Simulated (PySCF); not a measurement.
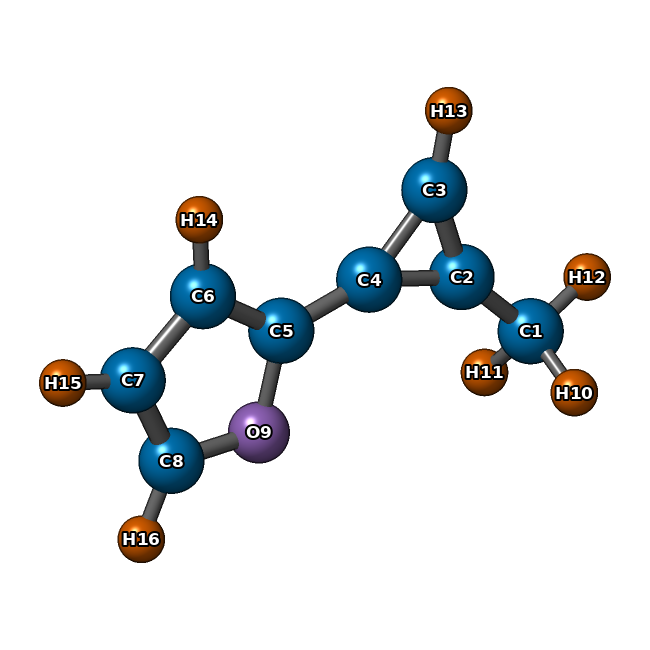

The thickness of each stick grows with its Mayer bond order. State: charge +1, singlet. Computed geometry: GFN2-xTB optimisation. No frequency run is at hand to confirm it as a minimum. Method: PBE0/pcSseg-1 (PySCF 2.14.0).

List the Mayer bond orders of C1–C2, C2–C3, C2–C4, C3–C4, C4–C5, C5–C6, C5–O9, C6–C7, C7–C8, C8–O9 (bonds between heavy atoms, one of each equivalent set).

```
 bond  Mayer order  length (Å)
C1–C2         1.19       1.439
C2–C3         1.33       1.362
C2–C4         1.01       1.419
C3–C4         1.08       1.399
C4–C5         1.17       1.375
C5–C6         1.30       1.404
C5–O9         0.97       1.367
C6–C7         1.41       1.390
C7–C8         1.45       1.384
C8–O9         1.19       1.314
```

Run time: the PBE0/pcSseg-1 NMR shielding run behind this (16 atoms in its input) took 26 s (wall time) on one thread of Arm Neoverse V1, with a peak memory of 0.91 GiB. The host was shared with other jobs, which can slow a run.
